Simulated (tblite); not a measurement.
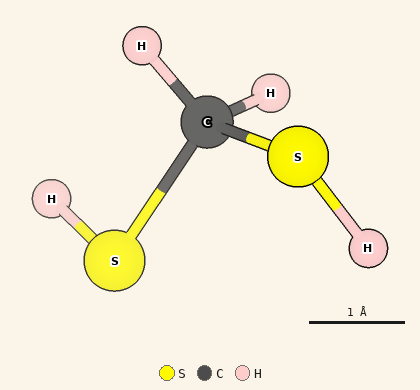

Figure 1. The structure as given in the input (ball-and-stick view, seen at a tilt). Bond lengths as drawn: C–H 1.09 Å, C–S 1.81 to 1.84 Å and H–S 1.33 Å.

**CH4S2: frequency calculation**

- system: CH4S2, SMILES SCS
- method: GFN2-xTB, R-SCC (tblite 0.8.0)

The geometry was optimised with GFN2-xTB.

**The input (run.py)**
```python
"""GFN2-xTB harmonic vibrations"""
import json
import numpy as np
from tblite.interface import Calculator
from tblite.interface import symbols_to_numbers
from ase.data import atomic_masses

symbols = list(map(str, np.loadtxt("molecule.xyz", skiprows=2, usecols=0, dtype=str, ndmin=1)))
numbers = np.array(symbols_to_numbers(symbols))
positions = np.loadtxt("molecule.xyz", skiprows=2, usecols=(1, 2, 3), ndmin=2) / 0.529177210903

xtb = Calculator("GFN2-xTB", numbers, positions, charge=0, uhf=0)
xtb.set("verbosity", 0)
xtb.set("accuracy", 0.01)
wfn = xtb.singlepoint()
h = 0.005  # bohr
n = positions.size
H, D = np.zeros((n, n)), np.zeros((n, 3))
for a in range(n):
    g, d = [], []
    for sign in (1, -1):
        x = positions.ravel().copy()
        x[a] += sign * h
        xtb.update(x.reshape(-1, 3))
        y = xtb.singlepoint()
        g.append(y.get('gradient').ravel())
        d.append(y.get('dipole'))
    H[a], D[a] = (g[0] - g[1]) / (2 * h), (d[0] - d[1]) / (2 * h)
mass = np.repeat(atomic_masses[numbers], 3)
H = (H + H.T) / 2 / np.sqrt(np.outer(mass, mass))
# project out translations and rotations
com = positions - atomic_masses[numbers] @ positions / atomic_masses[numbers].sum()
T = [np.tile(v, len(numbers)) for v in np.eye(3)] + [np.cross(com, v).ravel() for v in np.eye(3)]
U, sv, _ = np.linalg.svd((np.array(T) * np.sqrt(mass)).T)
Q = U[:, (sv > 1e-3 * sv.max()).sum():]
w, V = np.linalg.eigh(Q.T @ H @ Q)
freq = np.sign(w) * np.sqrt(np.abs(w)) * 5140.487
inten = (((Q @ V).T / np.sqrt(mass)) @ D) ** 2
inten = inten.sum(axis=1) * 974.88
print(f"E = {wfn.get('energy'):.8f} Eh, max gradient {np.abs(wfn.get('gradient')).max():.2e} Eh/bohr")
print("mode   frequency/cm^-1   IR/(km/mol)")
for i, (v, s) in enumerate(zip(freq, inten), 1):
    print(f"{i:4d} {v:14.2f} {s:14.3f}")
zpe = freq[freq > 0].sum() / 2 / 219474.63
print(f"imaginary modes: {(freq < -10).sum()}, zero-point energy {zpe:.6f} Eh = {zpe * 627.5095:.4f} kcal/mol")
out = {k: np.asarray(wfn.get(k)).tolist() for k in ("energy", "gradient", "charges", "dipole", "orbital-energies", "orbital-occupations")}
out.update(symbols=symbols, positions=(positions * 0.529177210903).tolist(), frequencies=freq.tolist(), intensities=inten.tolist(), zpe=zpe)
json.dump(out, open("results.json", "w"))
```

**File molecule.xyz**
```
7

S     -1.213727     1.215942    -0.502812
C     -0.081190     0.116367     0.382808
S      1.252509    -0.517011    -0.716607
H     -1.630260     0.310072    -1.385204
H     -0.633688    -0.727705     0.790703
H      0.365541     0.712980     1.175022
H      1.940835    -1.110634     0.256090
```

Run on 1 thread of Arm Neoverse V1, 24 GiB of memory available, shared host.

Launched with:
```bash
python run.py
```

**Log**
```
E = -10.64778293 Eh, max gradient 2.85e-05 Eh/bohr
mode   frequency/cm^-1   IR/(km/mol)
   1          96.10         33.676
   2         198.19         31.123
   3         241.30         28.342
   4         643.49          2.474
   5         716.21          0.715
   6         746.55          4.109
   7         849.31          3.000
   8         916.88         10.921
   9        1094.32         13.491
  10        1176.64         38.569
  11        1390.98          1.750
  12        2429.40         92.003
  13        2439.33        121.573
  14        2980.54          2.517
  15        3009.80          0.973
imaginary modes: 0, zero-point energy 0.043124 Eh = 27.0604 kcal/mol
```

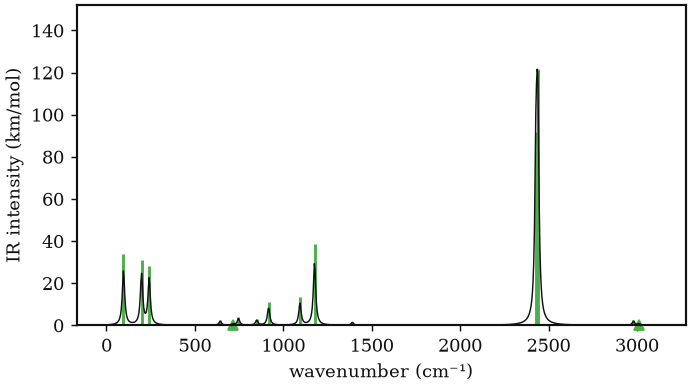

Figure 2. Harmonic infrared spectrum, unscaled: sticks (degenerate modes added up, dark ones marked on the axis) with a Lorentzian envelope of 16 cm⁻¹ full width, scaled to the tallest stick. 15 modes from 96 to 3010 cm⁻¹, none imaginary. The strongest line is at 2439 cm⁻¹ (122 km/mol). All modes, in cm⁻¹ (km/mol): 96 (34), 198 (31), 241 (28), 643 (2.5), 716 (0.7), 747 (4.1), 849 (3.0), 917 (10.9), 1094 (13.5), 1177 (39), 1391 (1.8), 2429 (92), 2439 (122), 2981 (2.5), 3010 (1.0).

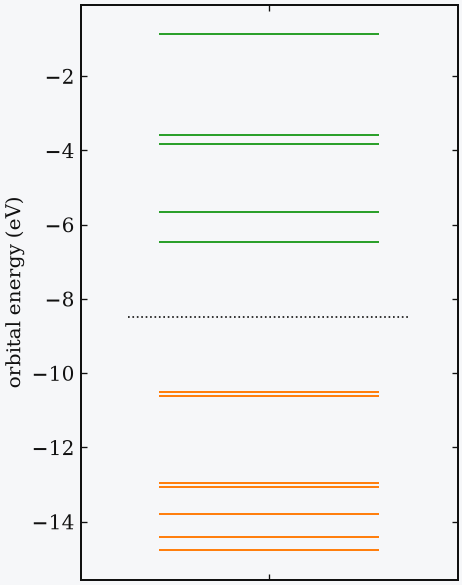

Figure 3. Orbital energies near the frontier; the dotted line parts filled from empty levels, and levels within 0.02 eV of each other stand side by side. Highest filled −10.51 eV, lowest empty −6.48 eV, 4.03 eV apart.

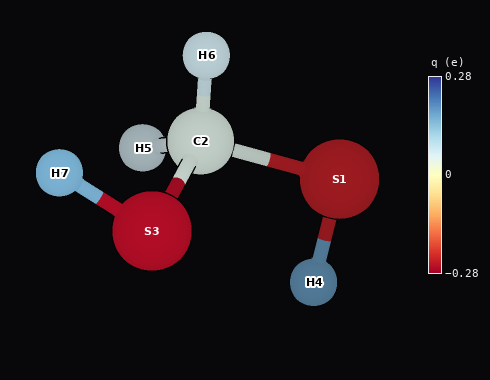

Figure 4. Mulliken charges, as the colour of each atom (ball-and-stick view, seen at a tilt; atoms are numbered from 1 in the order of the input). By element: S −0.26 to −0.24, C +0.05 and H +0.06 to +0.17 e.

**Summary**

```json
{"quantity": "outcome", "value": "converged"}
{"quantity": "total energy", "value": "−10.647783 hartree"}
{"quantity": "basis functions", "value": "26"}
{"quantity": "largest force", "value": "0.002 eV/Å"}
{"quantity": "HOMO", "value": "−10.51 eV"}
{"quantity": "LUMO", "value": "−6.48 eV"}
{"quantity": "zero-point energy", "value": "0.043124 hartree"}
{"quantity": "dipole moment", "value": "2.69 D"}
{"quantity": "wavenumbers, lowest and highest", "value": "96 and 3010 cm⁻¹"}
{"quantity": "peak memory", "value": "0.069 GiB"}
```

The tblite run behind this (7 atoms in its input) took 0.26 s (wall time) on one thread of Arm Neoverse V1. The machine was shared with other jobs.
